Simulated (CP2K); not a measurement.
# C2H8BN (SMILES BN(C)C): PM3

What is the energy change on altering one bond length of C2H8BN at PM3? 

The calculation is run with CP2K 2026.2.

2 further runs of the same task are left out: 1 that didn't finish, 1 set aside as unsound or not needed.

## 1. The structure to begin with

C2H8BN has 12 atoms, charge 0, and is taken as a singlet. SMILES: `BN(C)C`. Geometry: relaxed at PBE0-D4/def2-TZVP.

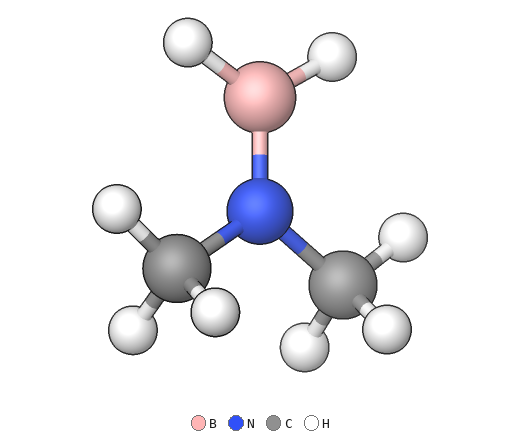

The structure, seen from a chosen angle (boron pink, nitrogen blue, carbon grey, hydrogen white).

## 2. A single-point energy at PM3

calc.inp reads:

```
&GLOBAL
  PROJECT calc
  RUN_TYPE ENERGY
  PRINT_LEVEL MEDIUM
&END GLOBAL

&FORCE_EVAL
  METHOD QUICKSTEP
  &DFT
    &QS
      METHOD PM3
      EPS_DEFAULT 1.0E-10
      &SE
        &COULOMB
          CUTOFF [angstrom] 50
          RC_RANGE [angstrom] 0
        &END COULOMB
        &EXCHANGE
          CUTOFF [angstrom] 50
          RC_RANGE [angstrom] 0
        &END EXCHANGE
      &END SE
    &END QS
    &POISSON
      PERIODIC NONE
      POISSON_SOLVER ANALYTIC
    &END POISSON
    ! self-consistent field
    &SCF
      SCF_GUESS ATOMIC
      EPS_SCF 1.0E-07
      MAX_SCF 80
      ADDED_MOS 4
      &DIAGONALIZATION
        ALGORITHM STANDARD
      &END DIAGONALIZATION
      &MIXING
        METHOD DIRECT_P_MIXING
        ALPHA 0.4
      &END MIXING
    &END SCF
    ! extra output
    &PRINT
      &MOMENTS
        PERIODIC F
        REFERENCE COM
        MAX_MOMENT 1
      &END MOMENTS
      &MO ON
        ENERGIES T
        OCCUPATION_NUMBERS T
        NDIGITS 6
        &EACH
          QS_SCF 0
        &END EACH
        ADD_LAST NUMERIC
      &END MO
      &HIRSHFELD OFF
      &END HIRSHFELD
    &END PRINT
  &END DFT
  &SUBSYS
    &CELL
      ABC 18.8 19.6 19.5
      PERIODIC NONE
    &END CELL
    &COORD
      B     -0.114400     1.570600     0.019700
      N     -0.008500     0.190000     0.004900
      C     -0.578000    -0.663300     1.022900
      C      0.682700    -0.544600    -1.030100
      H      0.389000     2.200100    -0.866100
      H     -0.706400     2.097000     0.918000
      H     -1.301000    -1.362400     0.586800
      H     -1.083500    -0.057600     1.772800
      H      0.201000    -1.257500     1.514800
      H      0.002400    -1.239300    -1.536500
      H      1.089600     0.147000    -1.765500
      H      1.504000    -1.135200    -0.607700
    &END COORD
    &TOPOLOGY
      &CENTER_COORDINATES
      &END CENTER_COORDINATES
    &END TOPOLOGY
  &END SUBSYS
&END FORCE_EVAL
```

Run with:

```
$ OMP_NUM_THREADS=1 cp2k.psmp calc.inp > calc.out
```

Output:

```text
CP2K| version string:                                       CP2K version 2026.2
[...]
 GLOBAL| Method name                                                        CP2K
[...]
 GLOBAL| Run type                                                         ENERGY
[...]
                             - Atoms:                                         12
[...]
                             - Spherical basis functions:                     24
[...]
 Number of electrons:                                                         24
[...]
     1 P_Mix/Diag. 0.40E+00    0.0     0.63170264       -14.4850184590 -1.45E+01
[...]
    18 DIIS/Diag.  0.89E-07    0.0     0.00000009       -21.3493400241 -6.75E-13
  *** SCF run converged in    18 steps ***
  Core-core repulsion energy [eV]:                           1567.41617712471111
  Core Hamiltonian energy [eV]:                              -859.05479006356381
  Two-electron integral energy [eV]:                        -2578.61294708401192
  Electronic energy [eV]:                                   -2148.36126360556955
  Total energy [eV]:                                         -580.94508648085855
  Atomic reference energy [eV]:                               580.45049578312762
  Heat of formation [kcal/mol]:                               -11.40553334589254
[...]
 SE_DIPOLE| Moment [Debye]         -0.14009144       1.82697037       0.01961843
 SE_DIPOLE| Derivative [a.u.]       0.00000000       0.00000000       0.00000000
 ENERGY| Total FORCE_EVAL ( QS ) energy [hartree]            -21.349340024134271
[...]
```

It took 1.5 s on 1 thread of Intel Xeon at 2.70GHz, shared host; peak memory 0.19 GiB.

## 3. The distorted shape, same level

qs.inp reads:

```
&global
 project qs
 run_type ENERGY
 print_level MEDIUM
&end global

&force_eval
 method QS
 &dft
  &qs
   method PM3
   eps_default 1.0E-10
   &se
    &coulomb
     cutoff [angstrom] 50
     rc_range [angstrom] 0
    &end coulomb
    &exchange
     cutoff [angstrom] 50
     rc_range [angstrom] 0
    &end exchange
   &end se
  &end qs
  &poisson
   periodic NONE
   poisson_solver ANALYTIC
  &end poisson
  &scf
   scf_guess ATOMIC
   eps_scf 1.0E-07
   max_scf 80
   added_mos 4
   &diagonalization
    algorithm STANDARD
   &end diagonalization
   &mixing
    method DIRECT_P_MIXING
    alpha 0.4
   &end mixing
  &end scf
  &print
   &moments
    periodic F
    reference COM
    max_moment 1
   &end moments
   &mo ON
    energies T
    occupation_numbers T
    ndigits 6
    &each
     qs_scf 0
    &end each
    add_last NUMERIC
   &end mo
   &hirshfeld OFF
   &end hirshfeld
  &end print
 &end dft
 &subsys
  &cell
   abc 18.8 19.6 19.8
   periodic NONE
  &end cell
  &coord
   B      0.037249     1.388891    -0.205268
   N      0.143149     0.008291    -0.220068
   C     -0.426351    -0.845009     0.797932
   C      0.834349    -0.726309    -1.255068
   H      0.540649     2.018391    -1.091068
   H     -0.554751     1.915291     0.693032
   H     -1.149351    -1.544109     0.361832
   H     -1.083500    -0.057600     1.772800
   H      0.352649    -1.439209     1.289832
   H      0.154049    -1.421009    -1.761468
   H      1.241249    -0.034709    -1.990468
   H      1.655649    -1.316909    -0.832668
  &end coord
  &topology
   &center_coordinates
   &end center_coordinates
  &end topology
 &end subsys
&end force_eval
```

Run with:

```
$ OMP_NUM_THREADS=1 cp2k.psmp -i qs.inp > qs.out 2>&1
```

Output:

```text
CP2K| version string:                                       CP2K version 2026.2
[...]
 GLOBAL| Method name                                                        CP2K
[...]
 GLOBAL| Run type                                                         ENERGY
[...]
                             - Atoms:                                         12
[...]
                             - Spherical basis functions:                     24
[...]
 Number of electrons:                                                         24
[...]
     1 P_Mix/Diag. 0.40E+00    0.0     0.62118615       -14.5692174410 -1.46E+01
[...]
    19 DIIS/Diag.  0.73E-07    0.0     0.00000007       -21.3150545579 -4.62E-14
  *** SCF run converged in    19 steps ***
  Core-core repulsion energy [eV]:                           1553.47144782166470
  Core Hamiltonian energy [eV]:                              -856.91805831339559
  Two-electron integral energy [eV]:                        -2553.13104201184706
  Electronic energy [eV]:                                   -2133.48357931931878
  Total energy [eV]:                                         -580.01213149765431
  Atomic reference energy [eV]:                               580.45049578312762
  Heat of formation [kcal/mol]:                                10.10892137388270
[...]
 SE_DIPOLE| Moment [Debye]         -0.12873397       1.81854860       0.00217178
 SE_DIPOLE| Derivative [a.u.]       0.00000000       0.00000000       0.00000000
 ENERGY| Total FORCE_EVAL ( QS ) energy [hartree]            -21.315054557870511
[...]
```

Run time: 1.5 s. Hardware: 1 thread of Intel Xeon at 2.70GHz, shared host; peak memory 0.19 GiB.

## 4. Outcome

Level: PM3.

| quantity | value |
| --- | --- |
| first shape: total energy | -21.34934 Eh |
| first shape: dipole moment | 1.83 D |
| first shape: HOMO energy | -9.42 eV |
| first shape: LUMO energy | 1.10 eV |
| first shape: HOMO–LUMO gap | 10.52 eV |
| first shape: heat of formation | -11.4 kcal/mol |
| distorted shape: total energy | -21.31505 Eh |
| distorted shape: dipole moment | 1.82 D |
| distorted shape: HOMO energy | -9.40 eV |
| distorted shape: LUMO energy | 1.12 eV |
| distorted shape: HOMO–LUMO gap | 10.51 eV |
| distorted shape: heat of formation | 10.1 kcal/mol |
| energy change with the C3–H8 bond stretched from 1.088 to 1.415 Å | 0.933 eV |

In words: With the C3–H8 bond stretched from 1.088 to 1.415 Å the energy rises by 0.93 eV (90.0 kJ/mol). The first shape isn't relaxed at this level, so the change isn't measured from a minimum.
